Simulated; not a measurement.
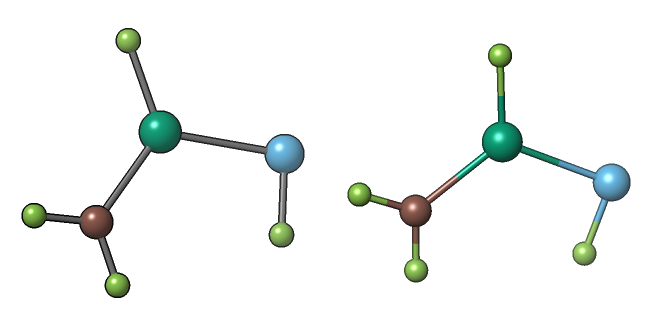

Both panels show the same species. Colours: carbon brown, aluminium teal, sulfur blue, hydrogen green.

State: neutral, doublet. The geometry was computed by an optimisation with PBE0-D4/def2-TZVP. No frequency run is at hand to confirm it as a minimum.

> What is the molecular formula?

CH₄AlS, 7 atoms: 1 carbon, 4 hydrogen, 1 aluminium and 1 sulfur.

> Count the bonded pairs by element.

2 C–H, 1 C–Al, 1 Al–S, 1 Al–H, 1 S–H. Sticks follow a distance rule.

> Give the symmetry (Schoenflies symbol).

Cs.

More results for the same structure follow; atom numbers are the same in all pictures, views and colours differ.

**Geometry**

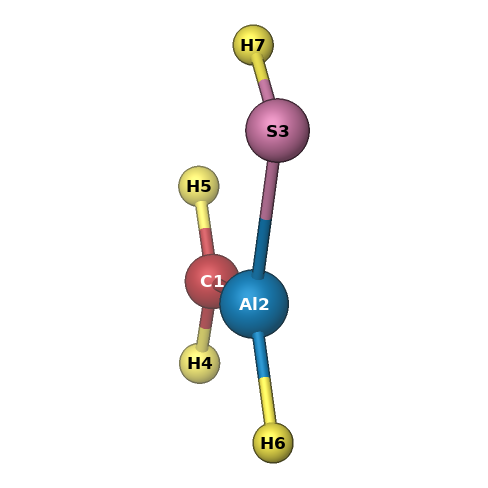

C1 lies behind Al2. The molecule seen a little off the Al2–C1 bond, Al2 in front. Depth is shown by fading: the farther an atom, the more it takes the colour of the background. No frequency run is at hand to confirm it as a minimum.

> What is the torsion angle S3–Al2–C1–H4? The sign is positive where the front bond must turn clockwise to cover the back bond.

180°, antiperiplanar (anti).

**Charges**

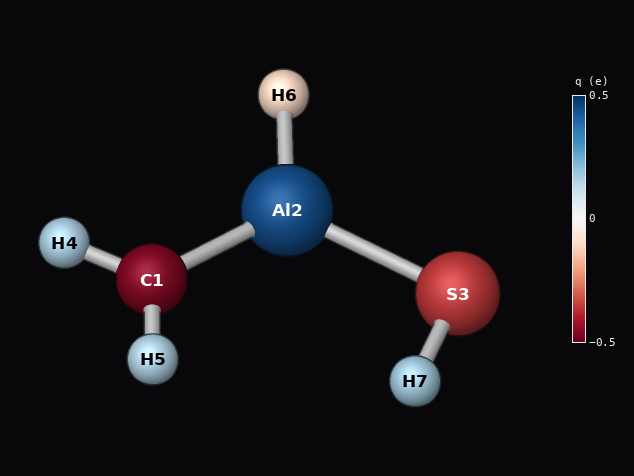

Atoms are coloured by their Mulliken charges. No frequency run is at hand to confirm it as a minimum. Properties computed with UKS PBE0-D4/def2-TZVP.

> Which atom carries the highest charge (most positive or least negative)?

Al2 (0.44 e).

> And the lowest?

C1 (−0.46 e).

Give the Mulliken charges atom by atom.

```json
{"atom": "C1", "value (e)": "−0.46"}
{"atom": "Al2", "value (e)": "0.44"}
{"atom": "S3", "value (e)": "−0.35"}
{"atom": "H4", "value (e)": "0.15"}
{"atom": "H5", "value (e)": "0.15"}
{"atom": "H6", "value (e)": "−0.09"}
{"atom": "H7", "value (e)": "0.17"}
```

**Electronic properties**

No frequency run is at hand to confirm it as a minimum. Level of theory: UKS B3LYP-D4/def2-TZVPP.

Predict the main results.

- ⟨S²⟩ of the determinant: 0.753
- dispersion correction: −19.2 kJ/mol

**Dipole moment**

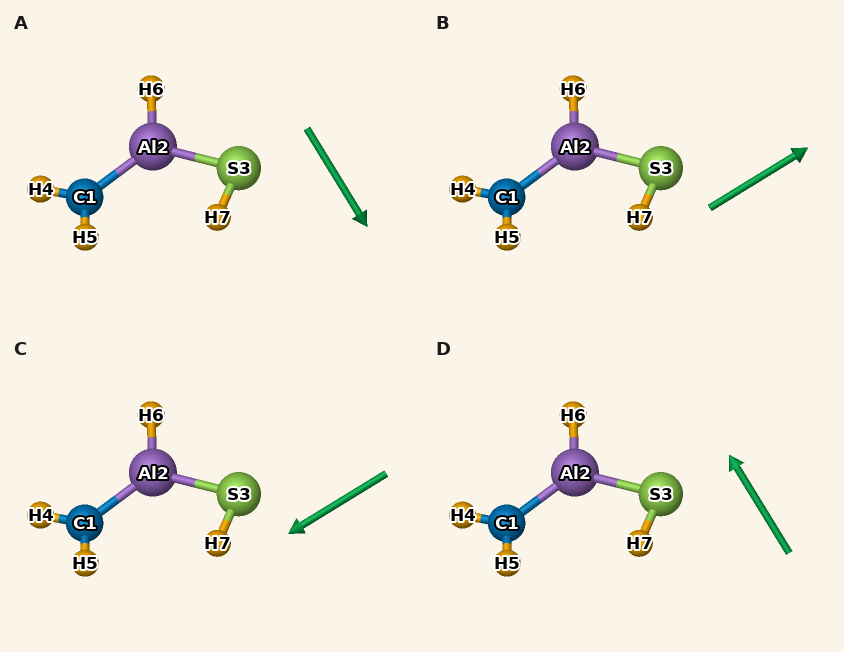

The same molecule four times, each with an arrow. No frequency run is at hand to confirm it as a minimum. Properties computed with UKS PBE0-D4/def2-TZVP.

> Which arrow points along the dipole moment, from the negative to the positive end?

C. The dipole moment is 1.89 D; it points from the side of S3 to the side of H4 (the outermost atoms at the two ends).

Mulliken values depend strongly on the basis set and can even reverse the polarity of a bond.

Wall times with 7 atoms in the input: B3LYP-D4/def2-TZVPP, 3 s; PBE0-D4/def2-TZVP, 15 s. They ran on 2 threads of Intel Xeon Platinum 8488C. Launch command: `dft run in.yaml --threads 2 --pin off --events-out ev --progress --plain --max-ram 4352MiB`. Each time covers all that its run computed. The hosts were shared, and the program was a development build.
